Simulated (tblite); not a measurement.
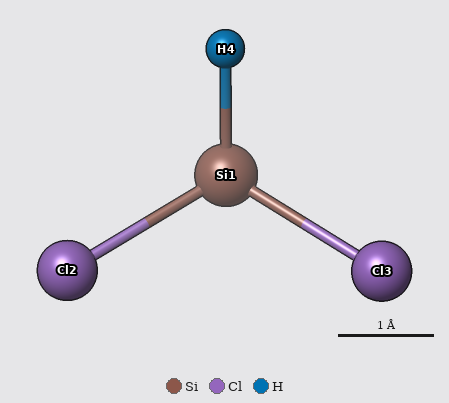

**Figure 1.** The structure (ball-and-stick view, seen on its broad side; atoms are numbered from 1 in the order of the input). Bond lengths as drawn: Cl–Si 2.02 Å and H–Si 1.45 Å.

## SiHCl₂: frequency calculation

The run: frequency calculation of SiHCl₂, multiplicity 2, SMILES Cl[SiH]Cl. Method and program: GFN2-xTB harmonic vibrations, gas phase (tblite 0.8.0).

The input:
```
{"job": {"kind": "ir", "xc": "GFN2-xTB", "basis": "xTB"}, "charge": 0, "multiplicity": 2}
Si     0.018911    -0.003136     0.102843
Cl    -0.976673    -1.648727    -0.521509
Cl     1.921004    -0.049252    -0.580379
H      0.016154     0.061923     1.552810
```

The first line tells a small driver script what to run in tblite; the rest is the geometry in Å.

Machine: 1 CPU thread, shared host.

Launch command:
```bash
OMP_NUM_THREADS=1 python <driver script> task.json out
```

Output:
```
mode    cm-1     km/mol
  1     147.4      3.96
  2     468.6     30.90
  3     512.9     72.70
  4     518.5     27.83
  5     576.0    200.02
  6    2311.2    173.80
ZPE 27.123  H(298)-E 40.965  G(298)-E -48.652 kJ/mol  S 300.58 J/(mol K)
```

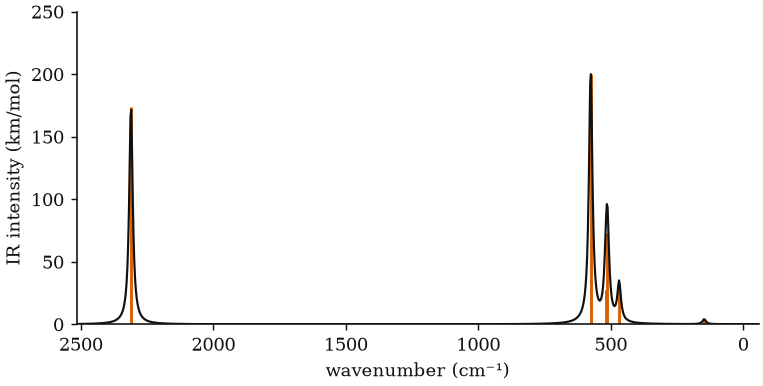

**Figure 2.** Harmonic infrared spectrum, unscaled: sticks (degenerate modes added up, dark ones marked on the axis) with a Lorentzian envelope of 16 cm⁻¹ full width, scaled to the tallest stick. 6 modes from 147 to 2311 cm⁻¹, none imaginary. The strongest line is at 576 cm⁻¹ (200 km/mol). All modes, in cm⁻¹ (km/mol): 147 (4.0), 469 (31), 513 (73), 518 (28), 576 (200), 2311 (174).

Results in brief:

- outcome: converged
- total energy: −309.3708 eV
- zero-point energy: 6.4830 kcal/mol
- peak memory: 0.45 GiB

A run of the GFN2-xTB harmonic vibrations calculation behind this (4 atoms in its input) took 0.08 s on one thread of Arm Neoverse V2. The machine was shared, so the time is rough.
